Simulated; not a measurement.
# Random wurtzite alloy of AlN and GaN (72 atoms): geometry optimisation, part 2 of 2

How does random wurtzite alloy of AlN and GaN (72 atoms) relax, and what do bonds, charges and levels look like afterwards?

Kohn-Sham DFT, PBE, PAW (set soft_2), plane waves.

The cell: 18 Ga, 36 N and 18 Al. The host structure and its lattice constant were typed by rule, without a check against the phase diagram. The Brillouin zone is sampled at Γ only, in a cell whose shortest periodic width is 8 Å.

So far. Step 3 (Relaxation): The relaxation changed the energy by -22.7 meV/atom, and atoms moved by 0.053 Å r.m.s., 0.10 Å at most.

## 4. Local order after relaxation

Bonds before and after, by the cutoffs listed below:

| pair | bonds before | bonds after | mean before (Å) | mean after (Å) | spread before (Å) | spread after (Å) |
| --- | --- | --- | --- | --- | --- | --- |
| N-Al | 72 | 72 | 1.920 | 1.896 | 0.027 | 0.009 |
| N-Ga | 72 | 72 | 1.924 | 1.948 | 0.025 | 0.010 |

Density 4.74 g/cm³, 10.92 Å³ an atom.

g(r), total and by pair (bins of 0.2 Å):

| r (Å) | total | N-N | N-Al | N-Ga | Al-Al | Al-Ga | Ga-Ga |
| --- | --- | --- | --- | --- | --- | --- | --- |
| 1.80 | 1.61 | 0.00 | 6.45 | 0.00 | 0.00 | 0.00 | 0.00 |
| 2.00 | 3.11 | 0.00 | 3.26 | 9.15 | 0.00 | 0.00 | 0.00 |
| 2.20 | 0.00 | 0.00 | 0.00 | 0.00 | 0.00 | 0.00 | 0.00 |
| 2.40 | 0.00 | 0.00 | 0.00 | 0.00 | 0.00 | 0.00 | 0.00 |
| 2.60 | 0.00 | 0.00 | 0.00 | 0.00 | 0.00 | 0.00 | 0.00 |
| 2.80 | 0.00 | 0.00 | 0.00 | 0.00 | 0.00 | 0.00 | 0.00 |
| 3.00 | 0.98 | 2.92 | 0.15 | 0.15 | 2.04 | 0.41 | 0.00 |
| 3.20 | 4.75 | 7.64 | 0.72 | 0.72 | 9.25 | 9.60 | 11.10 |
| 3.40 | 0.00 | 0.00 | 0.00 | 0.00 | 0.00 | 0.00 | 0.00 |
| 3.60 | 1.69 | 0.00 | 3.74 | 3.02 | 0.00 | 0.00 | 0.00 |
| 3.80 | 1.18 | 0.00 | 2.02 | 2.70 | 0.00 | 0.00 | 0.00 |
| 4.00 | 0.00 | 0.00 | 0.00 | 0.00 | 0.00 | 0.00 | 0.00 |
| 4.20 | 0.00 | 0.00 | 0.00 | 0.00 | 0.00 | 0.00 | 0.00 |
| 4.40 | 2.35 | 2.39 | 2.31 | 2.05 | 2.46 | 2.84 | 2.45 |
| 4.60 | 0.29 | 0.26 | 0.33 | 0.56 | 0.00 | 0.00 | 0.00 |
| 4.80 | 1.50 | 0.00 | 3.02 | 2.97 | 0.00 | 0.00 | 0.00 |
| 5.00 | 0.39 | 0.38 | 0.32 | 0.36 | 0.53 | 0.56 | 0.38 |
| 5.20 | 0.11 | 0.29 | 0.00 | 0.00 | 0.22 | 0.04 | 0.37 |
| 5.40 | 2.44 | 4.50 | 0.00 | 0.00 | 4.17 | 6.37 | 4.17 |
| 5.60 | 0.23 | 0.78 | 0.01 | 0.10 | 0.00 | 0.03 | 0.00 |
| 5.80 | 1.20 | 0.18 | 2.40 | 2.24 | 0.00 | 0.00 | 0.00 |
| 6.00 | 1.76 | 2.71 | 0.66 | 0.73 | 3.03 | 2.81 | 3.02 |
| 6.20 | 0.63 | 0.69 | 0.67 | 0.59 | 0.29 | 0.56 | 0.89 |
| 6.40 | 0.72 | 0.65 | 0.68 | 0.81 | 1.16 | 0.60 | 0.58 |
| 6.60 | 1.79 | 0.00 | 3.62 | 3.57 | 0.00 | 0.00 | 0.00 |
| 6.80 | 0.27 | 0.00 | 0.53 | 0.54 | 0.00 | 0.00 | 0.00 |
| 7.00 | 1.60 | 1.99 | 1.13 | 1.15 | 1.95 | 2.27 | 1.95 |
| 7.20 | 0.19 | 0.12 | 0.31 | 0.33 | 0.00 | 0.00 | 0.00 |

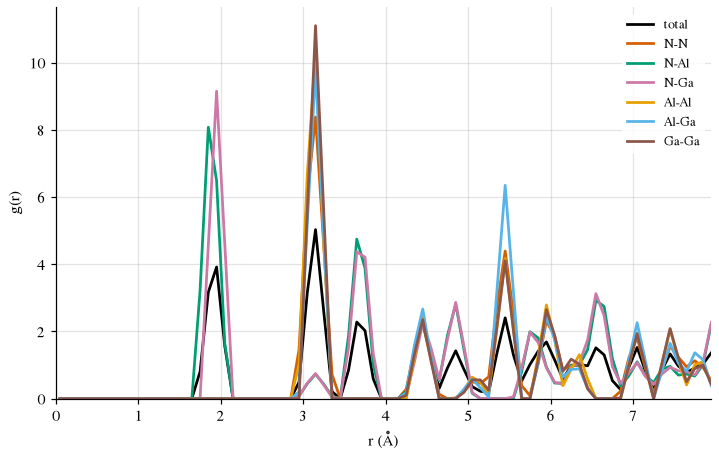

Pair distribution functions, lightly smoothed.

Bonds by pair of elements; cutoffs follow the first minimum of g(r), held within bounds set by covalent radii, and pairs that aren't listed don't count as bonded:

| pair A-B | cutoff (Å) | bonds | mean length (Å) | spread (Å) | shortest (Å) | B about A | A about B |
| --- | --- | --- | --- | --- | --- | --- | --- |
| N-Al | 2.33 | 72 | 1.90 | 0.009 | 1.88 | 2 | 4 |
| N-Ga | 2.38 | 72 | 1.95 | 0.01 | 1.93 | 2 | 4 |

How many atoms have how many bonded neighbours:

| element | mean | 4 |
| --- | --- | --- |
| Al | 4 | 18 |
| Ga | 4 | 18 |
| N | 4 | 36 |

Bond angles, per cent of each kind in bins of 5°:

| angle (°) | N-Ga-N | N-Al-N | Al-N-Ga | Ga-N-Ga | Al-N-Al |
| --- | --- | --- | --- | --- | --- |
| 105–110 | 63.9 | 63.9 | 68.6 | 82.5 | 31.6 |
| 110–115 | 36.1 | 36.1 | 31.4 | 17.5 | 68.4 |

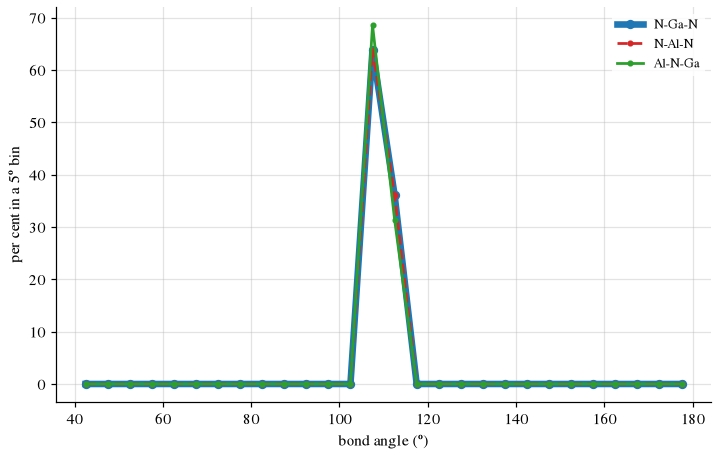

Distributions of the most common bond angles.

Bond angles (no mean is given where the spread exceeds 20°):

| angle | count | mean (°) | spread (°) |
| --- | --- | --- | --- |
| N-Ga-N | 108 | 110 | 1.4 |
| N-Al-N | 108 | 110 | 1.8 |
| Al-N-Ga | 102 | 109 | 1.5 |
| Ga-N-Ga | 57 | 108 | 1.4 |
| Al-N-Al | 57 | 111 | 1.5 |

Rings of the network by King's shortest-path rule, up to 12 atoms, one path for each pair of neighbours; H, halogens, alkali and alkaline-earth atoms are left out, and the last column divides by all other atoms, bonded or not:

| ring size (atoms) | rings | per network atom |
| --- | --- | --- |
| 6 | 142 | 1.97 |

Counting bonds as in the table, all Al atoms have 4, all Ga atoms have 4 and all N atoms have 4 bonded neighbours. The N-Ga-N angle averages 110° with a spread of 1.4°. All rings counted have 6 atoms.

## 5. Single point at the relaxed geometry

One more single point at the end of the walk gives the fuller output and checks the residual forces.

Input file input.yaml:

```yaml
crystal:
  lattice:
    - [9.4515, 0.0, 0.0]
    - [-4.72575, 8.18524, 0.0]
    - [0.0, 0.0, 10.167]
  atoms:
    - { symbol: Ga, position: [0.00258, 0.00256, 0.00022] }
    - { symbol: "N", position: [0.11478, 0.22908, 0.06098] }
    - { symbol: Al, position: [0.11357, 0.22455, 0.2479] }
    - { symbol: "N", position: [0.00668, 0.00457, 0.30505] }
    [... 62 atom lines left out ...]
    - { symbol: Ga, position: [0.77751, 0.88701, 0.25027] }
    - { symbol: "N", position: [0.6634, 0.66054, 0.31334] }
    - { symbol: Al, position: [0.66512, 0.66521, 0.50069] }
    - { symbol: "N", position: [0.77567, 0.88409, 0.55565] }
    - { symbol: Ga, position: [0.77809, 0.88817, 0.74784] }
    - { symbol: "N", position: [0.66322, 0.66123, 0.80643] }
kpoints:
  mp_grid: { grid: [1, 1, 1] }
hamiltonian:
  xc: pbe
scf:
  occupations: { method: fermi_dirac, width: 0.05 }
output:
  forces: true
  stress: true
  populations: true
  dos:
    method: { smearing: { sigma: 0.1 } }
    de: 0.1
    projected: { site_lists: { Al: [Al], Ga: [Ga], "N": ["N"] } }
  eigenvalues: true
  write_density: true
  write_potential: true
  volumetric_format: npy
```

Started as:

```bash
$ dft run input.yaml --threads 4 --pin off --max-ram 8192MiB --backend cpu --events-out ev --progress --plain --runs-dir out
```

Numbers of over 12 decimals in the logs are rounded to 6 here.

Output:

```text
[...]
Crystal: 72 atoms, lattice volume = 786.548 Å³
Basis set: ecut = 420 eV, 15357 PW (Γ), exchange–correlation on 128×128×144 points (8 copies of the dense FFT grid, shifted against one another)
Bands: 306, of which v1, the nominal top of the filled ones, is band 234 counted from 1 (233 counted from 0)
Symmetry: 1 space group operations
[...]
k-points: 1
[...]
SCF iter   1: F=—  HF=-91654.096639 eV  |F-HF|=—  |Δ(HF+E_count)|=         —  Δρ=4.82e-3  dr2=1.80e-1  ethr=1.77e-3  ⟨swp⟩=6.0  Hψ=1207  notcnv=0  defer=10
[...]
SCF iter   8: F=-91654.057986 eV  HF=-91654.057986 eV  |F-HF|=1.46e-8  |Δ(HF+E_count)|=   2.64e-7  Δρ=2.73e-6  dr2=6.15e-8  ethr=2.14e-11  ⟨swp⟩=17.0  Hψ=2675  notcnv=0
SCF 1 converged in 8 iterations: F = -91654.057986 eV  dr2 = 6.15e-8
[...]
SCF converged after 8 iterations
Free energy (F): -91654.057986 eV
[...]
Internal energy: -91654.057986 eV  (E = F + TS)
E sigma→0 (E₀):  -91654.057986 eV
Fermi energy:    10.024403 eV
[...]
--- Forces (eV/Å), atoms counted from 1 ---
  atom   1  Ga     0.01809002     0.02313527     0.01282764
  atom   2  N     -0.01783781    -0.02565816    -0.00893251
  atom   3  Al     0.01294575     0.01569753    -0.00505940
  atom   4  N     -0.00185004    -0.00668153     0.00523587
  atom   5  Ga    -0.00727088     0.03091794     0.00155411
  atom   6  N     -0.00752784    -0.02386223     0.00342527
  atom   7  Al     0.01435639     0.01942327     0.02236977
  atom   8  N     -0.01544863    -0.02027814    -0.00631378
  atom   9  Al     0.00876759    -0.00231298     0.00328642
  atom  10  N     -0.02500903     0.01276507    -0.02202640
  atom  11  Al     0.00564342     0.00773966    -0.00081301
  atom  12  N      0.00199566    -0.01473942     0.02874837
  atom  13  Ga     0.01300008    -0.01524270    -0.00817923
  atom  14  N     -0.02076443     0.01330319    -0.00260061
[...]
atom  71  Ga    -0.00013588    -0.01087201    -0.00022125
  atom  72  N      0.00586332     0.02537792     0.02014015
  max |Σ_I F_I| component: 8.28e-5 eV/Å
--- Stress (GPa, compression-positive) ---
        5.315478       0.008078       0.003584
        0.008078       5.281995      -0.003925
        0.003584      -0.003948       4.039715
  P = ⅓ Tr σ = 4.8791 GPa (48.791 kbar)
--- Band table (eV) ---
[...]
--- Löwdin populations: 72 sites ---
  site symbol       q [e]
     0     Ga     12.2260
     1      N      5.9752
     2     Al      1.8721
[...]
71      N      5.9015
  spilling = 0.003915 (of n_electrons = 468.000000)
```

Wall time 21 s (4 threads of Arm Neoverse N1, shared host); peak memory 1 GiB.

Read from the output:

| Item | Value |
| --- | --- |
| free energy | -91654.0580 eV |
| free energy per atom | -1272.9730 eV/atom |
| SCF cycles | 8 |
| pressure | 4.879 GPa |
| r.m.s. force component | 0.01501 eV/Å |
| longest force | 0.04579 eV/Å |
| Fermi energy | 10.02 eV |
| gap (highest filled to lowest empty level) | 2.927 eV |
| spilling of the projection | 0.003915 |

Löwdin charges by element (they lack the spilled electrons, 0.025 e an atom on average):

| element | coordination | atoms | mean charge (e) | spread | least | most |
| --- | --- | --- | --- | --- | --- | --- |
| Al | all | 18 | 1.13 | 0.0044 | 1.12 | 1.13 |
| Ga | all | 18 | 0.774 | 0.0064 | 0.762 | 0.786 |
| N | all | 36 | -0.9 | 0.0766 | -1.04 | -0.753 |

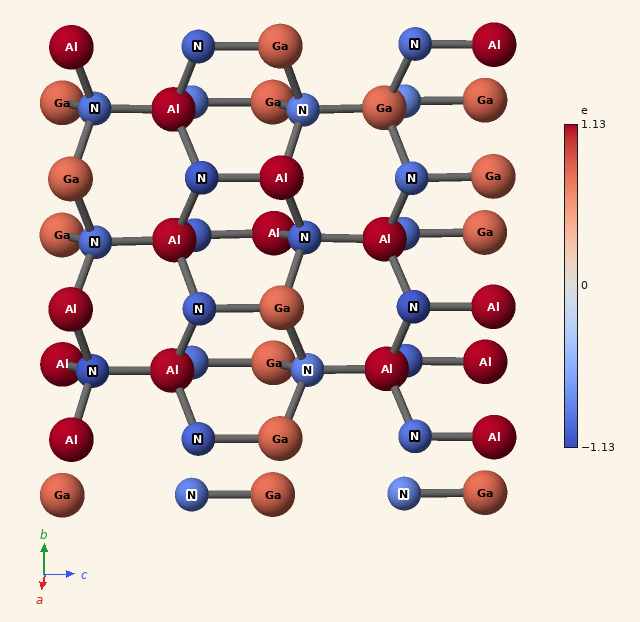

Atoms coloured by Löwdin charge. Drawn is a slice 4 Å thick, seen along the normal of the bc plane. Bonds to atoms that aren't drawn are left out.

Charge against the make-up of the first shell:

| Ga neighbours of N | atoms | mean charge (e) |
| --- | --- | --- |
| 0 | 3 | -1.04 |
| 1 | 8 | -0.971 |
| 2 | 15 | -0.901 |
| 3 | 6 | -0.83 |
| 4 | 4 | -0.755 |

States in the cell by windows of 1 eV, zero at the Fermi level; the larger projections on atomic orbitals stand beside the total:

| from (eV) | to (eV) | total | N p | Ga p | Al p | Ga s | N s |
| --- | --- | --- | --- | --- | --- | --- | --- |
| -10 | -9 | 0.0 | 0.0 | 0.0 | 0.0 | 0.0 | 0.0 |
| -9 | -8 | 1.4 | 0.8 | 0.2 | 0.2 | 0.3 | 0.0 |
| -8 | -7 | 9.8 | 5.5 | 0.4 | 0.3 | 3.0 | 0.3 |
| -7 | -6 | 50.5 | 30.0 | 4.4 | 4.0 | 5.3 | 2.6 |
| -6 | -5 | 24.1 | 15.5 | 2.3 | 2.1 | 1.1 | 1.2 |
| -5 | -4 | 17.8 | 12.8 | 1.4 | 1.2 | 0.4 | 0.8 |
| -4 | -3 | 41.9 | 33.5 | 3.4 | 3.3 | 0.3 | 0.4 |
| -3 | -2 | 56.8 | 48.7 | 4.0 | 2.7 | 0.1 | 0.0 |
| -2 | -1 | 13.7 | 12.5 | 0.5 | 0.1 | 0.0 | 0.0 |
| -1 | 1 | 0.0 | 0.0 | 0.0 | 0.0 | 0.0 | 0.0 |
| 1 | 2 | 2.0 | 0.1 | 0.0 | 0.0 | 0.6 | 0.9 |
| 2 | 3 | 0.0 | 0.0 | 0.0 | 0.0 | 0.0 | 0.0 |
| 3 | 4 | 28.0 | 3.1 | 6.0 | 6.2 | 3.7 | 5.6 |
| 4 | 5 | 27.9 | 2.8 | 6.5 | 6.1 | 2.9 | 5.4 |

Between -18 and -10 eV lie 252 more states.

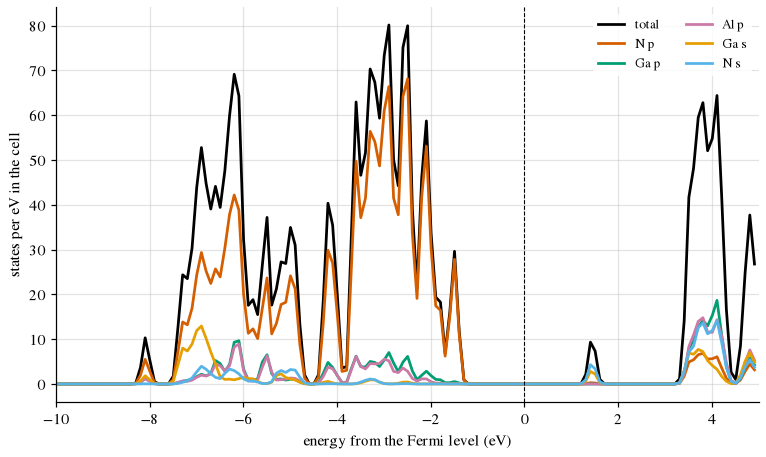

Total and projected density of states, with the broadening of the input.

The levels nearest the highest filled one (over half full), pooled over k-points and spins:

| level less the highest filled one (eV) | occupation |
| --- | --- |
| -0.535 | 2 |
| -0.369 | 2 |
| -0.317 | 2 |
| -0.0524 | 2 |
| -0.0046 | 2 |
| 0 | 2 |
| 2.93 | 0 |
| 4.97 | 0 |
| 5.01 | 0 |
| 5.01 | 0 |
| 5.04 | 0 |
| 5.13 | 0 |

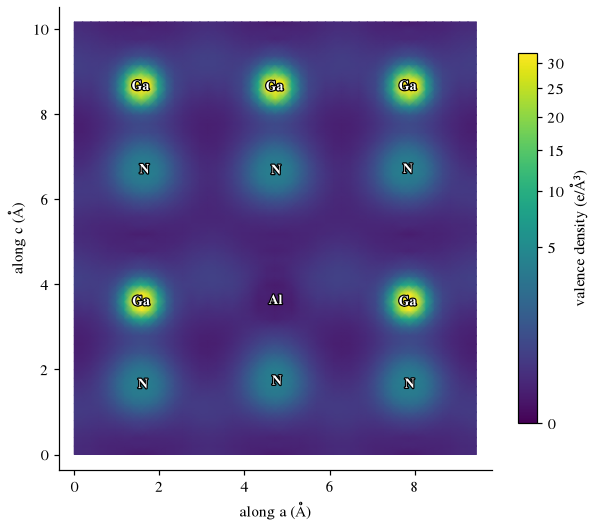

Valence density in the ac plane at fractional y = 0.000, with atoms of Ga and N and Al within 0.2 Å of it. It is the smooth field of the valence electrons, not physical close to the nuclei. The map starts off the cell's origin, so that atoms lie inside it. The colour scale is stretched toward low values.

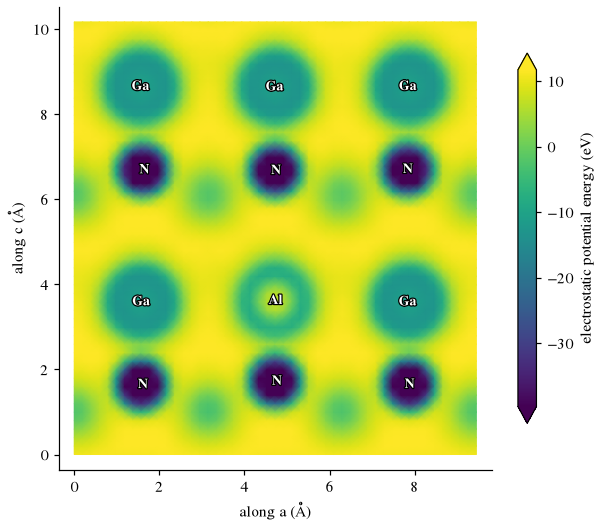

Electrostatic potential energy in the ac plane at fractional y = 0.000, with atoms of Ga and N and Al within 0.2 Å of it. With pseudopotentials it is smooth inside the atoms' cores, unlike the true potential. The map starts off the cell's origin, so that atoms lie inside it.

Mean Löwdin charges: Al +1.13, Ga +0.77, N -0.90 e (they miss 0.39 % of the electrons, so they add up to more than the cell's charge). The charge on N changes by +0.071 e for each Ga neighbour that takes the place of another kind, on average. The largest share in the top eV of filled states is N p (92 % of the projected weight), and in the lowest eV of empty states N s (47 % of the projected weight).

The surroundings of Al59, picked at random, nearest first, numbered as they follow in the input and with coordinates relative to it.

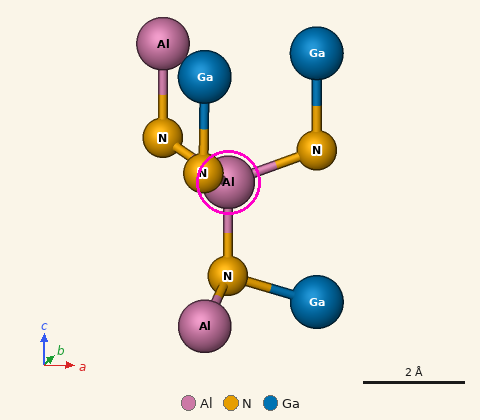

The atoms of the table, within 3.1 Å (arrows a, b, c point along x, y, z); some may hide others; the central atom is ringed.

| atom | x | y | z | distance (Å) | bonds | Löwdin charge (e) |
| --- | --- | --- | --- | --- | --- | --- |
| Al59 | 0.00 | 0.00 | 0.00 | 0.00 | 4 | 1.13 |
| N60 | -0.04 | -1.80 | 0.57 | 1.89 | 4 | -0.90 |
| N58 | 0.00 | -0.04 | -1.89 | 1.89 | 4 | -0.90 |
| N68 | -1.57 | 0.86 | 0.64 | 1.90 | 4 | -0.97 |
| N20 | 1.58 | 0.91 | 0.55 | 1.90 | 4 | -0.96 |
| Ga21 | 1.58 | 0.90 | 2.52 | 3.11 | 4 | 0.77 |
| Ga61 | -0.01 | -1.81 | 2.53 | 3.11 | 4 | 0.77 |
| Al69 | -1.57 | 0.89 | 2.54 | 3.12 | 4 | 1.13 |
| Al57 | -0.01 | -1.81 | -2.54 | 3.12 | 4 | 1.13 |
| Ga17 | 1.59 | 0.89 | -2.54 | 3.13 | 4 | 0.77 |

The column of bonds counts only the pairs N-Al within 2.33 Å, N-Ga within 2.38 Å; other neighbours, such as metal atoms beside each other in a compound, aren't counted, and periodic images can show an atom twice.

## 6. Changed: crystal.symmetry.detect = false and scf.eigensolver.kind = "davidson"

Changed here: crystal.symmetry.detect = false and scf.eigensolver.kind = "davidson".

input.yaml: that of step 5 with these lines changed.

```diff
@@ -6,3 +6,4 @@
   atoms:
-    [... the 72 atom lines of step 5 ...]
+    [... the 72 atom lines of step 2 ...]
+  symmetry: { detect: false }
 kpoints:
@@ -13,2 +14,3 @@
   occupations: { method: fermi_dirac, width: 0.05 }
+  eigensolver: { kind: davidson }
 output:
@@ -22,4 +24 @@
   eigenvalues: true
-  write_density: true
-  write_potential: true
-  volumetric_format: npy
```

Output:

```text
[...]
Crystal: 72 atoms, lattice volume = 786.548 Å³
Basis set: ecut = 420 eV, 15357 PW (Γ), exchange–correlation on 128×128×144 points (8 copies of the dense FFT grid, shifted against one another)
Bands: 306, of which v1, the nominal top of the filled ones, is band 234 counted from 1 (233 counted from 0)
Symmetry: 1 space group operations
k-points: 1
[...]
SCF iter   1: F=—  HF=-91652.445133 eV  |F-HF|=—  |Δ(HF+E_count)|=         —  Δρ=5.11e-3  dr2=2.13e-1  ethr=1.77e-3  ⟨swp⟩=9.0  Hψ=1514  notcnv=0
[...]
SCF iter   8: F=—  HF=-91652.420336 eV  |F-HF|=—  |Δ(HF+E_count)|=   2.14e-7  Δρ=8.06e-6  dr2=4.31e-7  ethr=4.72e-10  ⟨swp⟩=3.0  Hψ=633  notcnv=0
SCF iter   9: F=-91652.420336 eV  HF=-91652.420336 eV  |F-HF|=4.92e-8  |Δ(HF+E_count)|=   1.27e-7  Δρ=2.69e-6  dr2=4.79e-8  ethr=9.20e-11  ⟨swp⟩=4.0  Hψ=721  notcnv=0
SCF 1 converged in 9 iterations: F = -91652.420336 eV  dr2 = 4.79e-8
  Residual-converged pass: ⟨swp⟩=3.0  Hψ=576  notcnv=0  max |occ|·‖R‖ = 6.1e-6 eV (tolerance 6.7e-6 eV)  dr2=5.12e-8  dr2_onsite=2.72e-8  max |Δocc| = 1.5e-18
[...]
SCF converged after 9 iterations
Free energy (F): -91652.420336 eV
[...]
Internal energy: -91652.420336 eV  (E = F + TS)
E sigma→0 (E₀):  -91652.420336 eV
Fermi energy:    10.090212 eV
[...]
Σ components = -91652.420336   (vs F -91652.420336, Δ=0.00e0)
--- Forces (eV/Å), atoms counted from 1 ---
  atom   1  Ga     0.31612203     0.01203913    -0.47495664
  atom   2  N      0.44192740     1.13139017     0.15278294
  atom   3  Al    -0.15987325     0.16447737     0.46496706
  atom   4  N      1.46426537     0.54279469    -0.55339144
[...]
atom  72  N      0.74480628    -0.39495531    -0.43506246
  max |Σ_I F_I| component: 6.81e-4 eV/Å
--- Stress (GPa, compression-positive) ---
        5.890707       0.247750       0.190748
        0.247752       5.826873      -0.278332
        0.190745      -0.278352       4.814469
  P = ⅓ Tr σ = 5.5107 GPa (55.107 kbar)
--- Band table (eV) ---
[...]
--- Löwdin populations: 72 sites ---
  site symbol       q [e]
     0     Ga     12.2263
     1      N      5.9614
     2     Al      1.8844
[...]
71      N      5.9078
  spilling = 0.003926 (of n_electrons = 468.000000)
```

The job ended after 31 s (4 threads; peak memory 1.1 GiB).

Geometry and reference: those of the single point at the start.

Forces differ from those of the single point at the start by 0.022 meV/Å r.m.s., 0.0037 % of their size. It took 1.5 times the reference's time (shared host, so rough).

## 7. Summary of results

```yaml
energy_change_in_the_relaxation: -22.75 meV/atom
r_m_s_displacement: 0.053 Å
largest_displacement: 0.102 Å
free_energy_per_atom: -1272.9730 eV/atom
density: 4.739 g/cm³
pressure: 4.879 GPa
r_m_s_force_component: 0.01501 eV/Å
spacing_of_highest_filled_and_lowest_empty_level: 2.927 eV
wall_time_of_the_4_dft_runs: 1.8 min
```

In words: Relaxation lowers the energy by 22.7 meV/atom and moves atoms by 0.053 Å r.m.s.; the r.m.s. force component goes from 0.59 to 0.015 eV/Å, the pressure goes from 5.5 to 4.9 GPa, and the gap from 2.90 to 2.93 eV. By the final cutoffs no bond was broken or made. From the first step to the last the energy fell by 1.638 eV, and the largest move was 0.10 Å (N30). The N-Al bonds go from 1.920 Å (spread 0.027) to 1.896 Å (spread 0.009). Counting bonds as in the table, all Al atoms have 4, all Ga atoms have 4 and all N atoms have 4 bonded neighbours. Between filled and empty levels lie 2.93 eV at Γ alone; the mesh holds the band edges only if they fold onto it, so the gap at this level can be narrower or closed, while semilocal functionals tend to narrow gaps against experiment.

What to keep in mind: The pressure of 4.9 GPa means that a free cell would grow at this level.

[Logs are printed without paths, hosts, clocks, repeated set-up lines and the standing remarks that a program may print on its own settings, such as how far it seeks lower states.]

[Hosts, paths, dates, database ids (printed as entryN), source tags and the programs' standing remarks are cut or masked in the printed files.]
